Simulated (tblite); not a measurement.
**Geometry relaxation, with input and output: C5H8O3**

C5H8O3, computed with GFN2-xTB geometry optimisation, gas phase (tblite 0.8.0).

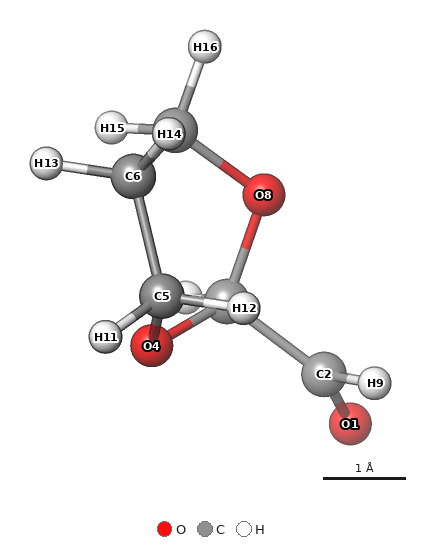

The starting structure (ball-and-stick view, seen at a tilt; atoms are numbered from 1 in the order of the input). Bond lengths as drawn: C–C 1.51 to 1.53 Å, C–H 1.09 to 1.12 Å and C–O 1.24 to 1.44 Å.

### The input
```
{"job": {"xc": "GFN2-xTB", "basis": "xTB", "kind": "relax"}, "charge": 0, "multiplicity": 1}
O      3.535900     0.408300     0.002000
C      2.423000     0.034600     0.390400
C      1.107200     0.386600    -0.251400
O      0.479900    -0.782800    -0.778600
C     -0.530500    -1.292000     0.105100
C     -1.640700    -0.259900     0.242900
C     -1.052500     1.147600     0.266000
O      0.306000     1.088800     0.709200
H      2.353300    -0.625700     1.286800
H      1.305000     1.057700    -1.092500
H     -0.930400    -2.218900    -0.328800
H     -0.089500    -1.544600     1.070500
H     -2.355700    -0.330200    -0.572100
H     -2.195900    -0.465200     1.159600
H     -1.103700     1.623200    -0.718200
H     -1.619100     1.781300     0.972500
```

The first line tells a small driver script what to run in tblite; the rest is the geometry in Å.

Machine: 1 CPU thread, shared host.

Launch command:
```bash
OMP_NUM_THREADS=1 python <driver script> task.json out
```

### Output
```
step      E/eV     max force
  0    -733.13397    3.125
  1    -733.16704    4.365
  2    -733.25898    0.546
  3    -733.26982    0.348
  4    -733.29843    0.320
  5    -733.30294    0.202
  6    -733.30741    0.122
  7    -733.30948    0.161
  8    -733.31131    0.100
  9    -733.31195    0.054
 10    -733.31233    0.054
 11    -733.31267    0.060
 12    -733.31305    0.055
 13    -733.31332    0.033
 14    -733.31332    0.033
 15    -733.31343    0.025
 16    -733.31356    0.065
 17    -733.31363    0.032
 18    -733.31371    0.045
 19    -733.31384    0.042
 20    -733.31394    0.035
 21    -733.31409    0.032
 22    -733.31423    0.038
 23    -733.31437    0.031
 24    -733.31448    0.031
 25    -733.31459    0.031
 26    -733.31469    0.029
 27    -733.31477    0.022
 28    -733.31484    0.024
 29    -733.31493    0.021
 30    -733.31500    0.028
 31    -733.31506    0.022
 32    -733.31510    0.018
 33    -733.31514    0.018
 34    -733.31519    0.022
 35    -733.31524    0.020
 36    -733.31527    0.012
 37    -733.31530    0.012
 38    -733.31532    0.016
 39    -733.31533    0.016
 40    -733.31535    0.009
 41    -733.31536    0.011
 42    -733.31537    0.013
 43    -733.31539    0.015
 44    -733.31541    0.013
 45    -733.31543    0.015
 46    -733.31547    0.018
 47    -733.31552    0.020
 48    -733.31559    0.025
 49    -733.31566    0.021
 50    -733.31573    0.018
 51    -733.31579    0.016
 52    -733.31583    0.017
 53    -733.31588    0.016
 54    -733.31593    0.019
 55    -733.31597    0.018
 56    -733.31601    0.016
 57    -733.31604    0.015
 58    -733.31606    0.015
 59    -733.31610    0.015
 60    -733.31614    0.025
 61    -733.31619    0.028
 62    -733.31626    0.030
 63    -733.31635    0.034
 64    -733.31644    0.032
 65    -733.31652    0.023
 66    -733.31659    0.022
 67    -733.31665    0.024
 68    -733.31671    0.026
 69    -733.31679    0.032
 70    -733.31689    0.037
 71    -733.31700    0.033
 72    -733.31709    0.025
 73    -733.31717    0.032
 74    -733.31722    0.025
 75    -733.31731    0.023
 76    -733.31739    0.020
 77    -733.31744    0.015
 78    -733.31748    0.017
 79    -733.31752    0.018
 80    -733.31756    0.026
 81    -733.31759    0.017
 82    -733.31761    0.012
 83    -733.31762    0.011
 84    -733.31765    0.008
 85    -733.31766    0.009
 86    -733.31767    0.009
 87    -733.31768    0.009
 88    -733.31768    0.017
 89    -733.31769    0.008
 90    -733.31770    0.006
 91    -733.31771    0.009
 92    -733.31772    0.008
 93    -733.31773    0.007
 94    -733.31773    0.006
 95    -733.31774    0.013
 96    -733.31775    0.019
 97    -733.31776    0.031
 98    -733.31778    0.010
 99    -733.31780    0.010
100    -733.31722    0.114
101    -733.31782    0.008
102    -733.31784    0.008
103    -733.31761    0.058
104    -733.31790    0.032
105    -733.31793    0.010
106    -733.31801    0.019
107    -733.31712    0.144
108    -733.31808    0.014
109    -733.31813    0.010
110    -733.31317    0.253
111    -733.31819    0.009
112    -733.31823    0.011
113    -733.31373    0.273
114    -733.31828    0.011
115    -733.31832    0.012
116    -733.30975    0.334
117    -733.31833    0.008
118    -733.31838    0.005
119    -733.31428    0.253
120    -733.31843    0.005
121    -733.31847    0.006
122    -733.30786    0.388
123    -733.31850    0.005
124    -733.31854    0.005
125    -733.31005    0.346
126    -733.31858    0.004
127    -733.31861    0.004
128    -733.31080    0.327
129    -733.31865    0.003
```

### Trajectory as extended XYZ (Å, eV, eV/Å), 12 frames, from step=0 to step=129
```
16
Properties=species:S:1:pos:R:3:forces:R:3 step=0 energy=-733.13397
O     3.5359    0.4083    0.0020   -2.9160  -0.8280   0.7590
C     2.4230    0.0346    0.3904    3.0110   0.4100  -0.0630
C     1.1072    0.3866   -0.2514   -0.8860   0.3230   0.2110
O     0.4799   -0.7828   -0.7786   -0.0550   0.2090   0.6470
C    -0.5305   -1.2920    0.1051    0.2780  -0.0230  -0.5540
C    -1.6407   -0.2599    0.2429   -0.6600  -0.1170   0.2350
C    -1.0525    1.1476    0.2660    0.2140   0.2460   0.5130
O     0.3060    1.0888    0.7092    0.0730  -0.5250  -0.6480
H     2.3533   -0.6257    1.2868   -0.1090   0.1950  -0.3440
H     1.3050    1.0577   -1.0925   -0.0190   0.0300  -0.3940
H    -0.9304   -2.2189   -0.3288    0.3130   0.2410  -0.1260
H    -0.0895   -1.5446    1.0705    0.0670   0.1140   0.1690
H    -2.3557   -0.3302   -0.5721    0.0190  -0.0950  -0.2240
H    -2.1959   -0.4652    1.1596    0.0560   0.0260   0.0940
H    -1.1037    1.6232   -0.7182    0.1120  -0.0450  -0.1270
H    -1.6191    1.7813    0.9725    0.5040  -0.1610  -0.1480
16
Properties=species:S:1:pos:R:3:forces:R:3 step=11 energy=-733.31267
O     3.4874    0.4015    0.0026    0.0600   0.0020  -0.0020
C     2.4247    0.0393    0.4057   -0.0390  -0.0010   0.0210
C     1.0901    0.4036   -0.2491    0.0060   0.0120  -0.0310
O     0.4857   -0.7714   -0.7482    0.0150  -0.0220  -0.0160
C    -0.5243   -1.2784    0.1027   -0.0170   0.0030   0.0010
C    -1.6703   -0.2656    0.2497   -0.0260  -0.0190   0.0060
C    -1.0442    1.1398    0.2777   -0.0060  -0.0210   0.0120
O     0.3082    1.0630    0.6963    0.0010   0.0120   0.0340
H     2.3189   -0.6260    1.2802   -0.0300  -0.0030   0.0010
H     1.2854    1.0425   -1.1294   -0.0060   0.0270  -0.0400
H    -0.8606   -2.1998   -0.3742    0.0080   0.0030   0.0320
H    -0.1064   -1.5137    1.0898    0.0030  -0.0040   0.0000
H    -2.3627   -0.3490   -0.5869    0.0100   0.0220  -0.0170
H    -2.2131   -0.4693    1.1716   -0.0010  -0.0080   0.0090
H    -1.0866    1.5971   -0.7200   -0.0020   0.0150   0.0070
H    -1.5397    1.7953    0.9951    0.0240  -0.0190  -0.0150
16
Properties=species:S:1:pos:R:3:forces:R:3 step=23 energy=-733.31437
O     3.4909    0.3930    0.0150    0.0280   0.0060  -0.0070
C     2.4196    0.0404    0.4031   -0.0260  -0.0170   0.0040
C     1.0900    0.4063   -0.2605    0.0000  -0.0080  -0.0030
O     0.4873   -0.7748   -0.7519   -0.0060   0.0070  -0.0100
C    -0.5207   -1.2771    0.1055    0.0110  -0.0020  -0.0040
C    -1.6681   -0.2663    0.2470    0.0060  -0.0080   0.0010
C    -1.0415    1.1387    0.2819   -0.0080  -0.0070   0.0050
O     0.3130    1.0622    0.6926   -0.0050   0.0040  -0.0210
H     2.2926   -0.6225    1.2773    0.0020   0.0050  -0.0030
H     1.2757    1.0453   -1.1443    0.0070  -0.0050   0.0120
H    -0.8587   -2.2037   -0.3585    0.0180  -0.0080  -0.0010
H    -0.0973   -1.5044    1.0923   -0.0150   0.0100   0.0050
H    -2.3533   -0.3423   -0.5964    0.0070  -0.0120   0.0050
H    -2.2143   -0.4758    1.1658   -0.0170   0.0080  -0.0080
H    -1.0892    1.6037   -0.7126   -0.0090   0.0100   0.0250
H    -1.5337    1.7860    1.0073    0.0090   0.0170   0.0000
16
Properties=species:S:1:pos:R:3:forces:R:3 step=35 energy=-733.31524
O     3.4909    0.3837    0.0191   -0.0150  -0.0130   0.0050
C     2.4154    0.0351    0.4010    0.0100   0.0120  -0.0030
C     1.0902    0.4051   -0.2698    0.0040   0.0010   0.0000
O     0.4834   -0.7739   -0.7579    0.0060   0.0040  -0.0040
C    -0.5166   -1.2742    0.1096    0.0070  -0.0070  -0.0010
C    -1.6679   -0.2674    0.2423    0.0020  -0.0040   0.0000
C    -1.0437    1.1396    0.2871   -0.0030   0.0010   0.0020
O     0.3156    1.0666    0.6819   -0.0010  -0.0060  -0.0020
H     2.2796   -0.6229    1.2776    0.0120   0.0020  -0.0090
H     1.2823    1.0409   -1.1538    0.0000  -0.0020   0.0030
H    -0.8461   -2.2094   -0.3426   -0.0120  -0.0070   0.0000
H    -0.0896   -1.4860    1.0979   -0.0030   0.0060   0.0120
H    -2.3420   -0.3469   -0.6096    0.0060   0.0070  -0.0040
H    -2.2273   -0.4787    1.1526   -0.0010  -0.0010   0.0000
H    -1.1072    1.6189   -0.6991    0.0000   0.0040   0.0010
H    -1.5247    1.7785    1.0274   -0.0120   0.0020   0.0010
16
Properties=species:S:1:pos:R:3:forces:R:3 step=46 energy=-733.31547
O     3.4918    0.3779    0.0113    0.0050   0.0010  -0.0070
C     2.4170    0.0340    0.3982   -0.0110   0.0060   0.0070
C     1.0901    0.4052   -0.2690   -0.0070   0.0050   0.0000
O     0.4852   -0.7757   -0.7553    0.0010  -0.0080   0.0010
C    -0.5152   -1.2729    0.1133    0.0000  -0.0100   0.0010
C    -1.6680   -0.2673    0.2372    0.0060  -0.0010  -0.0010
C    -1.0460    1.1404    0.2898    0.0080   0.0020   0.0010
O     0.3145    1.0667    0.6820    0.0020   0.0010   0.0120
H     2.2841   -0.6242    1.2748    0.0020  -0.0010   0.0010
H     1.2817    1.0394   -1.1538   -0.0020   0.0080  -0.0050
H    -0.8442   -2.2116   -0.3320   -0.0040  -0.0060  -0.0090
H    -0.0907   -1.4773    1.1043    0.0010   0.0070   0.0060
H    -2.3331   -0.3448   -0.6219   -0.0020  -0.0030   0.0060
H    -2.2336   -0.4824    1.1429   -0.0130   0.0070  -0.0100
H    -1.1121    1.6276   -0.6923    0.0030  -0.0040  -0.0060
H    -1.5290    1.7739    1.0340    0.0090  -0.0040   0.0040
16
Properties=species:S:1:pos:R:3:forces:R:3 step=58 energy=-733.31606
O     3.4939    0.3683   -0.0260   -0.0020   0.0090  -0.0010
C     2.4240    0.0372    0.3854    0.0000  -0.0030   0.0000
C     1.0873    0.4056   -0.2615   -0.0020  -0.0010   0.0000
O     0.4926   -0.7865   -0.7377   -0.0050   0.0000   0.0070
C    -0.5160   -1.2728    0.1279   -0.0070  -0.0030   0.0000
C    -1.6705   -0.2665    0.2200    0.0050   0.0020  -0.0010
C    -1.0451    1.1393    0.2999   -0.0040  -0.0010  -0.0010
O     0.3139    1.0571    0.6965   -0.0050  -0.0020  -0.0050
H     2.3024   -0.6183    1.2655    0.0050   0.0060   0.0100
H     1.2609    1.0429   -1.1481    0.0010  -0.0060  -0.0060
H    -0.8374   -2.2191   -0.3066   -0.0050  -0.0060  -0.0010
H    -0.1032   -1.4578    1.1281    0.0000  -0.0010  -0.0060
H    -2.3052   -0.3407   -0.6623    0.0020   0.0050   0.0080
H    -2.2696   -0.4822    1.1040    0.0060  -0.0070  -0.0120
H    -1.1060    1.6421   -0.6749    0.0040   0.0070   0.0060
H    -1.5297    1.7604    1.0532    0.0070   0.0030   0.0020
16
Properties=species:S:1:pos:R:3:forces:R:3 step=70 energy=-733.31689
O     3.4934    0.3838   -0.0685   -0.0250  -0.0150   0.0230
C     2.4361    0.0497    0.3730    0.0240   0.0030  -0.0170
C     1.0844    0.3883   -0.2595    0.0130   0.0080   0.0010
O     0.4988   -0.8162   -0.7186    0.0010   0.0170   0.0160
C    -0.5264   -1.2787    0.1397   -0.0040  -0.0010   0.0040
C    -1.6738   -0.2621    0.1963   -0.0060  -0.0080  -0.0010
C    -1.0397    1.1377    0.3165   -0.0090  -0.0090  -0.0060
O     0.3194    1.0352    0.7071    0.0010   0.0090  -0.0120
H     2.3384   -0.5781    1.2765    0.0060   0.0090  -0.0120
H     1.2381    1.0225   -1.1524   -0.0070  -0.0040  -0.0020
H    -0.8492   -2.2306   -0.2816   -0.0040   0.0010   0.0010
H    -0.1283   -1.4461    1.1489   -0.0100  -0.0110   0.0030
H    -2.2719   -0.3232   -0.7127    0.0070   0.0020   0.0120
H    -2.3111   -0.4838    1.0517    0.0100   0.0020  -0.0120
H    -1.0994    1.6699   -0.6427    0.0020   0.0080   0.0090
H    -1.5164    1.7407    1.0898    0.0040  -0.0100  -0.0050
16
Properties=species:S:1:pos:R:3:forces:R:3 step=82 energy=-733.31761
O     3.4970    0.3918   -0.1403   -0.0070  -0.0030   0.0050
C     2.4564    0.0704    0.3468   -0.0030   0.0060  -0.0030
C     1.0819    0.3710   -0.2545   -0.0040  -0.0040   0.0020
O     0.5193   -0.8631   -0.6683   -0.0020  -0.0060   0.0050
C    -0.5402   -1.2864    0.1679   -0.0020   0.0020   0.0020
C    -1.6737   -0.2552    0.1537    0.0040   0.0030   0.0010
C    -1.0346    1.1355    0.3432    0.0070  -0.0010   0.0010
O     0.3278    1.0159    0.7192    0.0030  -0.0040   0.0060
H     2.3897   -0.5215    1.2767    0.0010   0.0030  -0.0080
H     1.1936    0.9901   -1.1646    0.0030  -0.0020   0.0050
H    -0.8621   -2.2455   -0.2381    0.0010   0.0040  -0.0020
H    -0.1827   -1.4311    1.1960    0.0080   0.0000  -0.0050
H    -2.1996   -0.2994   -0.7995    0.0030   0.0010   0.0000
H    -2.3776   -0.4803    0.9536   -0.0020   0.0000  -0.0030
H    -1.1000    1.7232   -0.5826   -0.0120  -0.0020   0.0010
H    -1.5028    1.6936    1.1544    0.0020   0.0030  -0.0070
16
Properties=species:S:1:pos:R:3:forces:R:3 step=93 energy=-733.31773
O     3.4949    0.3996   -0.1925    0.0010   0.0040  -0.0010
C     2.4685    0.0851    0.3277    0.0000  -0.0020  -0.0030
C     1.0782    0.3560   -0.2496   -0.0020  -0.0010   0.0000
O     0.5329   -0.8976   -0.6310   -0.0030   0.0010   0.0040
C    -0.5506   -1.2916    0.1881   -0.0020   0.0000   0.0020
C    -1.6708   -0.2490    0.1239   -0.0020   0.0020  -0.0010
C    -1.0304    1.1337    0.3635   -0.0010   0.0000  -0.0010
O     0.3334    1.0006    0.7301   -0.0020   0.0010  -0.0020
H     2.4272   -0.4810    1.2747   -0.0030   0.0010  -0.0010
H     1.1600    0.9650   -1.1699    0.0050  -0.0020   0.0020
H    -0.8740   -2.2547   -0.2066    0.0010  -0.0010  -0.0040
H    -0.2183   -1.4197    1.2269    0.0000   0.0030   0.0020
H    -2.1396   -0.2807   -0.8593    0.0000  -0.0010   0.0020
H    -2.4229   -0.4749    0.8783    0.0030   0.0000  -0.0010
H    -1.1026    1.7568   -0.5386    0.0030  -0.0010   0.0060
H    -1.4935    1.6613    1.1979    0.0010  -0.0050  -0.0040
16
Properties=species:S:1:pos:R:3:forces:R:3 step=105 energy=-733.31793
O     3.4883    0.4205   -0.2690    0.0000  -0.0010   0.0050
C     2.4865    0.1088    0.2986    0.0000  -0.0010   0.0000
C     1.0732    0.3307   -0.2415    0.0010  -0.0020  -0.0010
O     0.5527   -0.9501   -0.5687    0.0000   0.0020   0.0070
C    -0.5700   -1.3002    0.2171    0.0010   0.0060  -0.0040
C    -1.6641   -0.2385    0.0792    0.0090   0.0040  -0.0020
C    -1.0237    1.1293    0.3925   -0.0030   0.0030   0.0040
O     0.3428    0.9802    0.7444   -0.0020  -0.0030  -0.0010
H     2.4857   -0.4166    1.2694    0.0010   0.0000  -0.0060
H     1.1128    0.9197   -1.1778   -0.0050  -0.0010  -0.0020
H    -0.8967   -2.2666   -0.1668    0.0020  -0.0040   0.0020
H    -0.2815   -1.4065    1.2717   -0.0050   0.0030  -0.0040
H    -2.0483   -0.2525   -0.9407    0.0000   0.0020   0.0020
H    -2.4806   -0.4601    0.7644    0.0000  -0.0020   0.0000
H    -1.1031    1.8059   -0.4697   -0.0020  -0.0070   0.0020
H    -1.4815    1.6050    1.2605    0.0030   0.0000  -0.0030
16
Properties=species:S:1:pos:R:3:forces:R:3 step=117 energy=-733.31833
O     3.4808    0.4387   -0.3227    0.0070   0.0030  -0.0020
C     2.4978    0.1264    0.2763   -0.0020  -0.0010   0.0020
C     1.0690    0.3114   -0.2348   -0.0010   0.0000  -0.0010
O     0.5683   -0.9882   -0.5173   -0.0010  -0.0020   0.0020
C    -0.5849   -1.3057    0.2376    0.0000  -0.0010   0.0010
C    -1.6553   -0.2295    0.0469    0.0010  -0.0010   0.0000
C    -1.0188    1.1257    0.4141    0.0010   0.0000   0.0000
O     0.3501    0.9674    0.7548    0.0010   0.0030   0.0010
H     2.5271   -0.3717    1.2606    0.0000  -0.0020   0.0000
H     1.0750    0.8827   -1.1833   -0.0040  -0.0010   0.0010
H    -0.9143   -2.2741   -0.1393    0.0010   0.0000  -0.0020
H    -0.3321   -1.3975    1.3026   -0.0010   0.0020   0.0030
H    -1.9755   -0.2303   -0.9951   -0.0010   0.0030  -0.0050
H    -2.5157   -0.4463    0.6774   -0.0020  -0.0030   0.0020
H    -1.1051    1.8377   -0.4182   -0.0010   0.0000   0.0000
H    -1.4740    1.5624    1.3039    0.0030  -0.0010  -0.0010
16
Properties=species:S:1:pos:R:3:forces:R:3 step=129 energy=-733.31865
O     3.4757    0.4532   -0.3543   -0.0020   0.0020   0.0000
C     2.5048    0.1377    0.2625    0.0000   0.0000   0.0000
C     1.0666    0.2987   -0.2301    0.0000   0.0000   0.0000
O     0.5781   -1.0116   -0.4828    0.0030  -0.0010   0.0000
C    -0.5949   -1.3095    0.2499   -0.0010   0.0010   0.0000
C    -1.6490   -0.2238    0.0275   -0.0010   0.0010   0.0000
C    -1.0153    1.1232    0.4267    0.0000   0.0000   0.0000
O     0.3551    0.9611    0.7606    0.0000  -0.0010   0.0000
H     2.5528   -0.3449    1.2536    0.0010  -0.0020  -0.0010
H     1.0507    0.8575   -1.1861    0.0010   0.0000  -0.0010
H    -0.9260   -2.2779   -0.1258    0.0000   0.0000   0.0020
H    -0.3661   -1.3936    1.3211    0.0000  -0.0010  -0.0010
H    -1.9308   -0.2155   -1.0258    0.0020  -0.0020   0.0020
H    -2.5336   -0.4369    0.6249   -0.0010   0.0010  -0.0020
H    -1.1066    1.8559   -0.3870    0.0000   0.0010   0.0000
H    -1.4690    1.5355    1.3287    0.0000   0.0000   0.0010
```

### Summary

- outcome: converged
- total energy: −733.3187 eV
- wall time: 0.69 s
- peak memory: 0.18 GiB

Hardware used: one thread of AMD EPYC 7B13. The machine was shared with other jobs.
